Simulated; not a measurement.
# Electroresistance of NbB2/GaN/NbC, part 5 of 7

Wanted: the change of resistance of NbB2/GaN/NbC with the barrier's polarity. The lower electrode is NbB2 AlB2(0001), the upper one NbC rock salt(111); the barrier is GaN zinc blende(111) (whole bilayers). In the first transport cell, after relaxation, the nearest pair of electrode and barrier is Nb–N at 2.09 Å, along the normal, at the lower face and Nb–Ga at 3.07 Å, at a slant, at the upper one. All share a net of side 3.11 Å, which strains the lower electrode by +0.0 %, the upper one by -2.3 % and the barrier by -3.3 %, against typed lattice constants near PBE's. The first steps treat the bulk electrodes alone.

PBE DFT, plane waves, PAW files (the session's first sound run).

So far. Step 5 (T(E) of the junction, polarity N face on the lower …): At the Fermi level the transmission is 0.0014, as a zone mean for one spin on this coarse mesh. At the Fermi level the layers of this cell's barrier hold from 0.0083 to 0.12 states an eV and atom. In the worse lead the potential repeats within 35 meV, which the program flags as too much for a lead, so G carries that doubt. Step 6 (Conductance on a fine mesh, polarity N face on the …): G = 1.9e12 S/m² (1/G = 0.518 Ω µm²).

## (7) Relaxation, polarity Ga face on the lower electrode

This step: PBE DFT, plane waves, PAW files.

System of this step: NbB2/GaN/NbC. The cell holds 18 atoms: 4 B, 4 Nb, 4 Ga, 4 N and 2 C. Its edges and angles: a = 3.110 Å, b = 3.110 Å, c = 38.366 Å, α = 90.0°, β = 90.0°, γ = 120.0°. Vacuum lies along c.

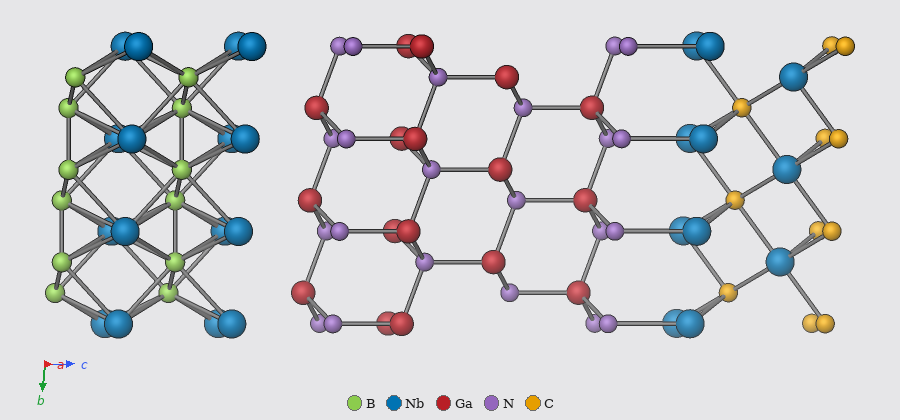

The cell of this step (boron green, niobium blue, gallium red, nitrogen purple, carbon orange). Bonds to atoms that aren't drawn are left out. 1×3×1 cells are drawn. Some periodic images of atoms are drawn too.

The new interface needs a relaxation of its own, since bond lengths at the faces set the dipole and the overlap. A short slab in vacuum serves: only the barrier and the layers next to it are taken over, and later cells can add or drop layers in the barrier's middle. The dipole correction removes the field that unlike faces would set up across the vacuum.

File input.yaml:

```yaml
crystal:
  lattice:
    - [3.11, 0.0, 0.0]
    - [-1.555, 2.6933390058, 0.0]
    - [0.0, 0.0, 38.3657641213]
  atoms:
    - { symbol: B, position: [0.33333333, 0.66666667, 0.2085192406] }
    - { symbol: B, position: [0.66666667, 0.33333333, 0.2085192406] }
    - { symbol: Nb, position: [0.0, 0.0, 0.251786983] }
    - { symbol: B, position: [0.33333333, 0.66666667, 0.2950547255] }
    - { symbol: B, position: [0.66666667, 0.33333333, 0.2950547255] }
    - { symbol: Nb, position: [0.0, 0.0, 0.3383224679] }
    - { symbol: Ga, position: [0.33333333, 0.66666667, 0.3980109108] }
    - { symbol: "N", position: [0.0, 0.0, 0.415528425] }
    - { symbol: Ga, position: [0.0, 0.0, 0.4680809677] }
    - { symbol: "N", position: [0.66666667, 0.33333333, 0.485598482] }
    - { symbol: Ga, position: [0.66666667, 0.33333333, 0.5381510246] }
    - { symbol: "N", position: [0.33333333, 0.66666667, 0.5556685389] }
    - { symbol: Ga, position: [0.33333333, 0.66666667, 0.6082210816] }
    - { symbol: "N", position: [0.0, 0.0, 0.6257385958] }
    - { symbol: Nb, position: [0.0, 0.0, 0.688294368] }
    - { symbol: C, position: [0.33333333, 0.66666667, 0.7226898318] }
    - { symbol: Nb, position: [0.66666667, 0.33333333, 0.7570852956] }
    - { symbol: C, position: [0.0, 0.0, 0.7914807594] }
kpoints:
  mp_grid: { grid: [8, 8, 1] }
scf:
  occupations: { method: fermi_dirac, width: 0.1 }
  max_iter: 150
hamiltonian:
  xc: pbe
efield:
  axis: 3
  dipole_correction: true
relax:
  f_tol: 0.04
  max_steps: 90
output:
  forces: true
```

On the command line:

```console
dft run input.yaml --threads 4 --pin off --max-ram 12288MiB --backend cpu --events-out ev --progress --plain --runs-dir out
```

Numbers of over 12 decimals in the logs are rounded to 6 here.

The program printed:

```text
[...]
Crystal: 18 atoms, lattice volume = 321.363 Å³
Basis set: ecut = 420 eV, 6225 PW (Γ), exchange–correlation on 48×48×540 points (8 copies of the dense FFT grid, shifted against one another)
Bands: 90, of which v1, the nominal top of the filled ones, is band 72 counted from 1 (71 counted from 0)
Symmetry: 6 space group operations
[...]
k-points: 10 of 64 (time reversal used)
[...]
SCF iter   1: F=—  HF=-36005.772958 eV  |F-HF|=—  |Δ(HF+E_count)|=         —  Δρ=6.70e-3  dr2=1.60e0  ethr=1.77e-3  p=-0.060 e·Å  D=-3.40e-2 V/Å  ΔV_dip=1.30 eV  dr2_dipole=1.85e0  V_vac-E_F(+/−)=6.87/5.57 eV  ⟨swp⟩=7.3  Hψ=4069  notcnv=0  defer=18
[...]
SCF iter   6: F=-36005.707576 eV  HF=-36005.707582 eV  |F-HF|=6.68e-6  |Δ(HF+E_count)|=   1.11e-5  Δρ=5.09e-5  dr2=1.63e-5  ethr=2.78e-8  p=-0.015 e·Å  D=-8.18e-3 V/Å  ΔV_dip=0.31 eV  dr2_dipole=1.08e-8  V_vac-E_F(+/−)=6.47/6.16 eV  ⟨swp⟩=3.6  Hψ=3988  notcnv=0
SCF 1 converged in 6 iterations: F = -36005.707576 eV  dr2 = 1.63e-5
[...]
relax step   1: F+E_penalty+E_count = -36005.70757570 eV  Δ(F+E_penalty+E_count) = +0.000e0 eV  max|allowed force component| = 2.972e0 eV/Å  Δτ_max = 0.0000 Å  (6 SCF iters, dr2 threshold 4.00e-5 eV, accepted)
[...]
SCF iter   6: F=-36006.457525 eV  HF=-36006.457548 eV  |F-HF|=2.27e-5  |Δ(HF+E_count)|=   7.57e-5  Δρ=9.15e-5  dr2=5.18e-5  ethr=6.94e-8  p=-0.022 e·Å  D=-1.23e-2 V/Å  ΔV_dip=0.47 eV  dr2_dipole=5.11e-7  V_vac-E_F(+/−)=6.68/6.21 eV  ⟨swp⟩=4.0  Hψ=4179  notcnv=0
SCF 2 converged in 6 iterations: F = -36006.457525 eV  dr2 = 5.18e-5
relax step   2: F+E_penalty+E_count = -36006.45752523 eV  Δ(F+E_penalty+E_count) = -7.499e-1 eV  max|allowed force component| = 1.584e0 eV/Å  Δτ_max = 0.1944 Å  (6 SCF iters, dr2 threshold 1.00e-4 eV, accepted)
[...]
SCF iter   8: F=-36006.733806 eV  HF=-36006.733808 eV  |F-HF|=1.54e-6  |Δ(HF+E_count)|=   7.15e-6  Δρ=1.98e-5  dr2=2.28e-6  ethr=4.77e-8  p=-0.025 e·Å  D=-1.40e-2 V/Å  ΔV_dip=0.54 eV  dr2_dipole=1.06e-6  V_vac-E_F(+/−)=6.75/6.22 eV  ⟨swp⟩=4.3  Hψ=2557  notcnv=0
SCF 3 converged in 8 iterations: F = -36006.733806 eV  dr2 = 2.28e-6
[...]
relax step   3: F+E_penalty+E_count = -36006.73380646 eV  Δ(F+E_penalty+E_count) = -2.763e-1 eV  max|allowed force component| = 5.281e-1 eV/Å  Δτ_max = 0.1934 Å  (8 SCF iters, dr2 threshold 1.00e-4 eV, accepted)
[...]
relax step   4: F+E_penalty+E_count = -36006.80283424 eV  Δ(F+E_penalty+E_count) = -6.903e-2 eV  max|allowed force component| = 4.226e-1 eV/Å  Δτ_max = 0.1667 Å  (7 SCF iters, dr2 threshold 3.10e-5 eV, accepted)
[...]
relax step   5: F+E_penalty+E_count = -36006.80879834 eV  Δ(F+E_penalty+E_count) = -5.964e-3 eV  max|allowed force component| = 1.205e-1 eV/Å  Δτ_max = 0.0415 Å  (6 SCF iters, dr2 threshold 1.98e-5 eV, accepted)
[...]
relax step   6: F+E_penalty+E_count = -36006.81080869 eV  Δ(F+E_penalty+E_count) = -2.010e-3 eV  max|allowed force component| = 4.181e-2 eV/Å  Δτ_max = 0.0289 Å  (8 SCF iters, accepted)
SCF iter   1: F=—  HF=-36006.811262 eV  |F-HF|=—  |Δ(HF+E_count)|=         —  Δρ=3.02e-4  dr2=1.38e-3  ethr=5.86e-6  p=-0.027 e·Å  D=-1.49e-2 V/Å  ΔV_dip=0.57 eV  dr2_dipole=7.70e-5  V_vac-E_F(+/−)=6.79/6.21 eV  ⟨swp⟩=2.0  Hψ=1461  notcnv=0  defer=41
[...]
SCF iter   7: F=-36006.810942 eV  HF=-36006.810942 eV  |F-HF|=6.09e-9  |Δ(HF+E_count)|=   1.76e-8  Δρ=1.23e-6  dr2=1.02e-8  ethr=6.94e-11  p=-0.027 e·Å  D=-1.49e-2 V/Å  ΔV_dip=0.57 eV  dr2_dipole=2.80e-9  V_vac-E_F(+/−)=6.79/6.21 eV  ⟨swp⟩=5.1  Hψ=3385  notcnv=0
SCF 7 converged in 7 iterations: F = -36006.810942 eV  dr2 = 1.02e-8
relax step   7: F+E_penalty+E_count = -36006.81094211 eV  Δ(F+E_penalty+E_count) = -1.334e-4 eV  max|allowed force component| = 8.217e-3 eV/Å  Δτ_max = 0.0029 Å  (7 SCF iters, accepted)
SCF converged after 7 iterations
Free energy (F): -36006.810942 eV
[...]
Internal energy: -36006.677640 eV  (E = F + TS)
E sigma→0 (E₀):  -36006.744291 eV
Entropy (-TS):   -0.133302 eV (-7.406 meV/atom)
Fermi energy:    6.122222 eV
Dipole field:    D = -0.014991 V/Å  (p = -0.026624 e·Å, saw-weighted, corrected)
Work function:   Φ+ = 6.7885 eV   Φ− = 6.2133 eV
[...]
--- Forces (eV/Å), atoms counted from 1 ---
  atom   1  B      0.00000000    -0.00000000    -0.00033408
  atom   2  B      0.00000000     0.00000000    -0.00024010
  atom   3  Nb     0.00000000    -0.00000000    -0.00004021
  atom   4  B     -0.00000000     0.00000000     0.00124839
  atom   5  B      0.00000000     0.00000000     0.00104242
  atom   6  Nb     0.00000000     0.00000000    -0.00022207
  atom   7  Ga     0.00000000     0.00000000    -0.00411971
  atom   8  N      0.00000000     0.00000000     0.00440979
  atom   9  Ga     0.00000000     0.00000000    -0.00400165
  atom  10  N      0.00000000     0.00000000     0.00150883
  atom  11  Ga     0.00000000     0.00000000     0.00099950
  atom  12  N      0.00000000     0.00000000     0.00096312
  atom  13  Ga     0.00000000     0.00000000    -0.00821582
  atom  14  N      0.00000000    -0.00000000     0.00731661
  atom  15  Nb     0.00000000     0.00000000    -0.00391199
  atom  16  C      0.00000000     0.00000000     0.00655240
  atom  17  Nb     0.00000000     0.00000000    -0.00196395
  atom  18  C      0.00000000     0.00000000    -0.00097636
  max |Σ_I F_I| component: 1.51e-5 eV/Å
--- Relaxed structure (7 steps of the walk, 7 accepted, 0 SCFs on fresh bases) ---
  F+E_penalty+E_count = -36006.81094211 eV   max|allowed force component| = 8.217e-3 eV/Å
  atoms:
    - { symbol: B, position: [0.333333, 0.666667, 0.213449] }
    - { symbol: B, position: [0.666667, 0.333333, 0.213411] }
    - { symbol: Nb, position: [-2.2615654192881255e-17, -1.8046835067146403e-17, 0.256142] }
    - { symbol: B, position: [0.333333, 0.666667, 0.299007] }
    - { symbol: B, position: [0.666667, 0.333333, 0.298921] }
[...]
- { symbol: Ga, position: [0.333333, 0.666667, 0.398885] }
    - { symbol: N, position: [-2.2615654192881255e-17, -1.8046835067146403e-17, 0.418792] }
    - { symbol: Ga, position: [-2.2615654192881255e-17, -1.8046835067146403e-17, 0.469740] }
    - { symbol: N, position: [0.666667, 0.333333, 0.488136] }
    - { symbol: Ga, position: [0.666667, 0.333333, 0.539222] }
    - { symbol: N, position: [0.333333, 0.666667, 0.557577] }
    - { symbol: Ga, position: [0.333333, 0.666667, 0.608789] }
[...]
- { symbol: C, position: [0.333333, 0.666667, 0.711289] }
    - { symbol: Nb, position: [0.666667, 0.333333, 0.751397] }
    - { symbol: C, position: [-2.2615654192881255e-17, -1.8046835067146403e-17, 0.777968] }
```

The job ended after 23 s (4 threads of Intel Xeon 6975P-C (Granite Rapids), shared host; peak memory 1.1 GiB).

Relaxation path:

```
step  energy less that of the first step (eV)  largest force component (eV/Å)
   1                                   0.0000                          2.9721
   2                                  -0.7499                          1.5842
   3                                  -1.0262                          0.5281
   4                                  -1.0953                          0.4226
   5                                  -1.1012                          0.1205
   6                                  -1.1032                          0.0418
   7                                  -1.1034                          0.0082
```

The run keeps the 6 symmetry operations that it works with, so distortions that break them were not tested.

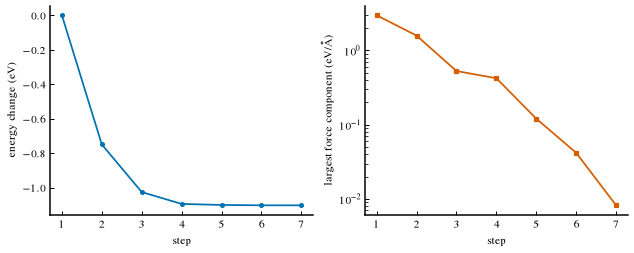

Energy and largest force along the relaxation.

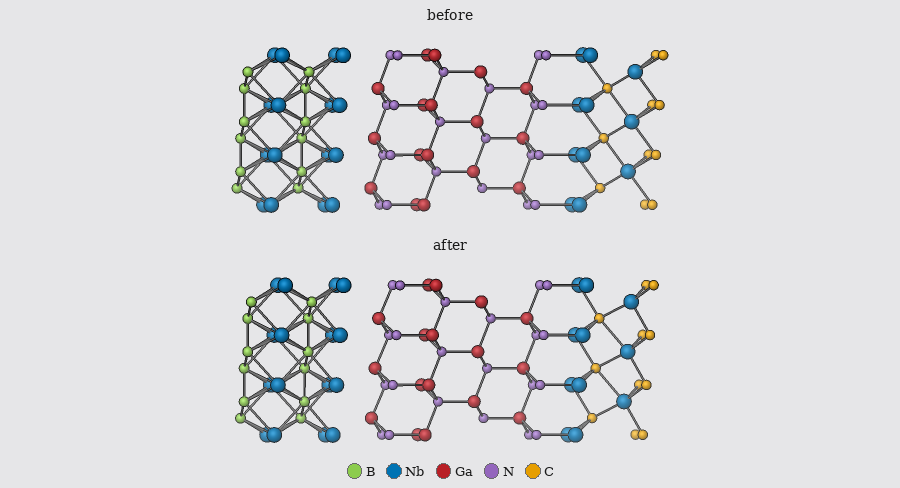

Before and after, at one scale. Bonds to atoms that aren't drawn are left out.

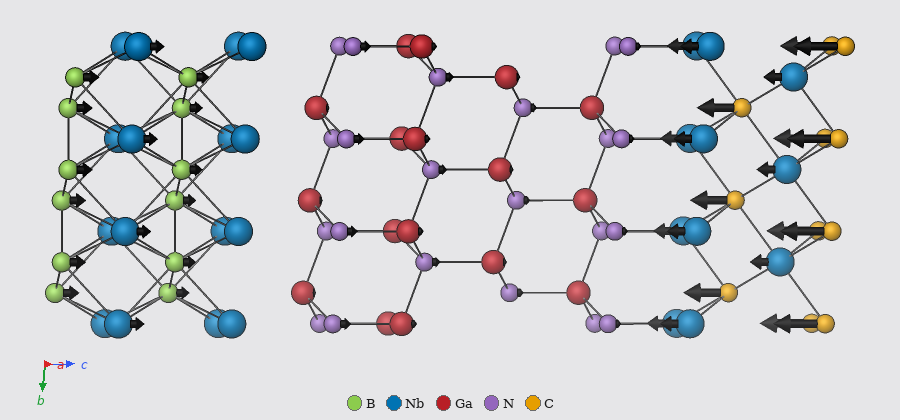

Displacements in the relaxation, exaggerated; the longest in the cell stands for 0.52 Å. Bonds to atoms that aren't drawn are left out. 1×3×1 cells are drawn. Some periodic images of atoms are drawn too.

The atoms that moved most (Å):

```
atom     dx     dy      dz  length
 C18  0.000  0.000  -0.518   0.518
 C16  0.000  0.000  -0.437   0.437
Nb17  0.000  0.000  -0.218   0.218
Nb15  0.000  0.000  -0.214   0.214
  B1  0.000  0.000   0.189   0.189
  B2  0.000  0.000   0.188   0.188
 Nb3  0.000  0.000   0.167   0.167
  B4  0.000  0.000   0.152   0.152
```

This step gave:

```
free energy               : -36006.8109 eV
Fermi energy              : 6.122 eV
work function, upper face : 6.788 eV
work function, lower face : 6.213 eV
dipole moment             : -0.02662 e·Å
dipole field              : -0.01499 V/Å
```

The largest force component on a free atom ends at 0.0082 eV/Å. The work functions of the outer faces are 6.21 and 6.79 eV.

[end of part 5 of 7]

[Logs are printed without paths, hosts, clocks, repeated set-up lines and the standing remarks that a program may print on its own settings, such as how far it seeks lower states.]

[Hosts, paths, dates, database ids (printed as entryN), source tags and the programs' standing remarks are cut or masked in the printed files.]
